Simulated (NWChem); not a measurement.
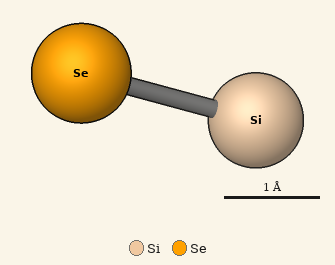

*The structure (ball-and-stick view, seen at a tilt).*

Bond lengths as drawn: Se–Si 2.06 Å.

# Run report: SiSe (charge +1), single-point calculation

System: SiSe, charge +1, multiplicity 2.
Method: SVWN5/aug-cc-pVTZ, UKS (NWChem 7.3.0).

The run did not end well. The geometry is that of the parent species in another charge or spin state. The geometry comes from this level: PBE0-D4/def2-TZVP.

Input file:
```
START sesi
memory stack 880 mb heap 220 mb global 1100 mb
charge 1

GEOMETRY units angstroms noautosym nocenter noautoz
  Si    0.000000    0.000000    0.031440
  Se    0.000000    0.000000    2.093090
END

BASIS spherical bse
  * library aug-cc-pVTZ
END

DFT
  xc slater vwn_5
  mult 2
  grid fine
  convergence energy 1e-08
  maxiter 100
  mulliken
  noprint "final vectors analysis"
END

TASK dft energy
```

Machine: 1 thread of Intel Xeon @ 2.50GHz (Skylake/Cascade Lake), 12 GiB of memory available, shared host.

Launch command:
```bash
nwchem sesi.nw > sesi.out
```

What the program printed:
```
Northwest Computational Chemistry Package (NWChem) 7.3.0
             --------------------------------------------------------

           Job information
           ---------------

    nwchem branch   = 7.3.0
    use scalapack   = T
    input           = sesi.nw
    prefix          = sesi.
    data base       = ./sesi.db
    status          = startup
    nproc           =        1

           Memory information
           ------------------

    heap     =     28835838 doubles =      220.0 Mbytes
    stack    =    115343355 doubles =      880.0 Mbytes
    global   =    144179200 doubles =     1100.0 Mbytes (distinct from heap & stack)
    total    =    288358393 doubles =     2200.0 Mbytes
    verify   = yes
    hardfail = no

           Directory information
           ---------------------

  0 permanent = .
  0 scratch   = .

                                NWChem Input Module
                                -------------------

 Scaling coordinates for geometry "geometry" by  1.889725989
 (inverse scale =  0.529177249)

                             Geometry "geometry" -> ""
                             -------------------------

 Output coordinates in angstroms (scale by  1.889725989 to convert to a.u.)

  No.       Tag          Charge          X              Y              Z
 ---- ---------------- ---------- -------------- -------------- --------------
    1 Si                  14.0000     0.00000000     0.00000000     0.03144000
    2 Se                  34.0000     0.00000000     0.00000000     2.09309000

      Atomic Mass
      -----------

      Si                27.976930
      Se                78.918300

 Effective nuclear repulsion energy (a.u.)     122.1780469643

            Nuclear Dipole moment (a.u.)
            ----------------------------
        X                 Y               Z
 ---------------- ---------------- ----------------
     0.0000000000     0.0000000000   135.3142451520

            XYZ format geometry
            -------------------
     2
 geometry
 Si                    0.00000000     0.00000000     0.03144000
 Se                    0.00000000     0.00000000     2.09309000

 ==============================================================================
                                internuclear distances
 ------------------------------------------------------------------------------
       center one      |      center two      | atomic units |  angstroms
 ------------------------------------------------------------------------------
    2 Se               |   1 Si               |     3.89595  |     2.06165
 ------------------------------------------------------------------------------
                         number of included internuclear distances:          1
 ==============================================================================

 Summary of "ao basis" -> "" (spherical)
 ------------------------------------------------------------------------------
       Tag                 Description            Shells   Functions and Types
 ---------------- ------------------------------  ------  ---------------------
 *                        aug-cc-pVTZ                 on all atoms

                                 NWChem DFT Module
                                 -----------------

                      Basis "ao basis" -> "ao basis" (spherical)
                      -----
  [basis functions not shown]

 Summary of "ao basis" -> "ao basis" (spherical)
 ------------------------------------------------------------------------------
       Tag                 Description            Shells   Functions and Types
 ---------------- ------------------------------  ------  ---------------------
 Si                       aug-cc-pVTZ               16       50   6s5p3d2f
 Se                       aug-cc-pVTZ               19       59   7s6p4d2f

 Summary of "ao basis" -> "ao basis" (spherical)
 ------------------------------------------------------------------------------
       Tag                 Description            Shells   Functions and Types
 ---------------- ------------------------------  ------  ---------------------
 Si                       aug-cc-pVTZ               16       50   6s5p3d2f
 Se                       aug-cc-pVTZ               19       59   7s6p4d2f

  Caching 1-el integrals
  itol2e modified to match energy
  convergence criterion.
  tol_rho modified to match energy
  convergence criterion.

            General Information
            -------------------
          SCF calculation type: DFT
          Wavefunction type:  spin polarized.
          No. of atoms     :     2
          No. of electrons :    47
           Alpha electrons :    24
            Beta electrons :    23
          Charge           :     1
          Spin multiplicity:     2
          Use of symmetry is: off; symmetry adaption is: off
          Maximum number of iterations: 100
          AO basis - number of functions:   109
                     number of shells:    35
          Convergence on energy requested:  1.00D-08
          Convergence on density requested:  1.00D-05
          Convergence on gradient requested:  5.00D-04

              XC Information
              --------------
                        Slater Exchange Functional  1.000 local
                      VWN V Correlation Functional  1.000 local

             Grid Information
             ----------------
          Grid used for XC integration:  fine
          Radial quadrature: Mura-Knowles
          Angular quadrature: Lebedev.
          Tag              B.-S. Rad. Rad. Pts. Rad. Cut. Ang. Pts.
          ---              ---------- --------- --------- ---------
          Si                  1.10      123          14.0       770
          Se                  1.15      140          14.0       974
          Grid pruning is: on
          Number of quadrature shells:   263
          Spatial weights used:  Erf1

          Convergence Information
          -----------------------
          Convergence aids based upon iterative change in
          total energy or number of iterations.
          Levelshifting, if invoked, occurs when the
          HOMO/LUMO gap drops below (HL_TOL):  1.00D-02
          DIIS, if invoked, will attempt to extrapolate
          using up to (NFOCK): 10 stored Fock matrices.

                    Damping( 0%)  Levelshifting(0.5)       DIIS
                  --------------- ------------------- ---------------
          dE  on:    start            ASAP                start
          dE off:    2 iters        100 iters           100 iters

      Screening Tolerance Information
      -------------------------------
          Density screening/tol_rho:  1.00D-11
          AO Gaussian exp screening on grid/accAOfunc:  18
          CD Gaussian exp screening on grid/accCDfunc:  20
          XC Gaussian exp screening on grid/accXCfunc:  20
          Schwarz screening/accCoul:  1.00D-09

      Superposition of Atomic Density Guess
      -------------------------------------

 Sum of atomic energies:       -2688.69267047

 Renormalizing density from      48.00 to     47

      Non-variational initial energy
      ------------------------------

 Total energy =   -2654.348008
 1-e energy   =   -3904.397638
 2-e energy   =    1127.871583
 HOMO         =      -0.620555
 LUMO         =      -0.340376

   Time after variat. SCF:     18.1

     ---------------------------------------------
      Total Density - Mulliken Population Analysis
     ---------------------------------------------

    Atom       Charge   Shell Charges
 -----------   ------   -------------------------------------------------------
    1 Si  14    12.39   2.00  1.99  0.18  0.95  0.47  0.01  5.59  0.45  0.45  0.17  0.00  0.05  0.07 -0.02  0.02 -0.00
    2 Se  34    34.61   2.00  1.99  2.14  0.56  0.94  0.30 -0.03  6.00  6.08  1.40  2.61  0.61 -0.02  9.88  0.11  0.05 -0.00  0.01 -0.00

     --------------------------------------------
      Spin Density - Mulliken Population Analysis
     --------------------------------------------

    Atom       Charge   Shell Charges
 -----------   ------   -------------------------------------------------------
    1 Si  14     0.64  -0.00  0.00  0.05  0.25  0.13 -0.03  0.00  0.01  0.15  0.06  0.00  0.01  0.01 -0.00  0.00 -0.00
    2 Se  34     0.36   0.00 -0.00 -0.00  0.00 -0.00  0.02  0.02  0.00  0.00  0.12  0.17  0.01  0.00  0.00 -0.00  0.00  0.01 -0.00  0.00
   Time prior to 1st pass:     18.1

 Grid_pts file          = ./sesi.gridpts.0
 Record size in doubles =  12289        No. of grid_pts per rec  =   3070
 Max. records in memory =     93        Max. recs in file   = *********

           Memory utilization after 1st SCF pass:
           Heap Space remaining (MW):        0.00                 250
          Stack Space remaining (MW):      115.34           115342356

   convergence    iter        energy       DeltaE   RMS-Dens  Diis-err    time
 ---------------- ----- ----------------- --------- --------- ---------  ------
 d= 0,ls=0.0,diis     1  -2685.5590221815 -2.81D+03  1.63D-02  2.66D+00    45.6
                                                     1.62D-02  2.65D+00
 d= 0,ls=0.0,diis     2  -2681.8147992058  3.74D+00  1.45D-02  6.86D+00    68.9
                                                     1.38D-02  6.56D+00
 d= 0,ls=0.0,diis     3  -2685.4673911209 -3.65D+00  8.68D-03  7.72D-01    90.9
                                                     8.14D-03  6.98D-01
 d= 0,ls=0.5,diis     4  -2685.8426434963 -3.75D-01  1.25D-03  4.71D-01   112.7
                                                     1.13D-03  4.74D-01
 d= 0,ls=0.5,diis     5  -2685.9783814134 -1.36D-01  7.39D-04  2.79D-01   134.6
                                                     6.95D-04  2.76D-01
 d= 0,ls=0.5,diis     6  -2686.0688322016 -9.05D-02  6.06D-04  1.56D-01   158.3
                                                     5.79D-04  1.55D-01
 d= 0,ls=0.5,diis     7  -2686.1319186275 -6.31D-02  5.67D-04  6.84D-02   181.0
                                                     5.16D-04  6.72D-02
  Resetting Diis
 d= 0,ls=0.5,diis     8  -2686.1683690155 -3.65D-02  3.34D-04  2.15D-02   203.4
                                                     2.95D-04  2.10D-02
 d= 0,ls=0.5,diis     9  -2686.1805643641 -1.22D-02  6.98D-04  7.43D-03   228.2
                                                     6.52D-04  7.14D-03
```

Outcome:

| quantity | value |
| --- | --- |
| outcome | stopped at the time limit |
| basis functions | 109 |
| wall time | 4.2 min |
| peak memory | 0.13 GiB |

Diagnosis:

The run was cut off by its time limit, so the output is incomplete.
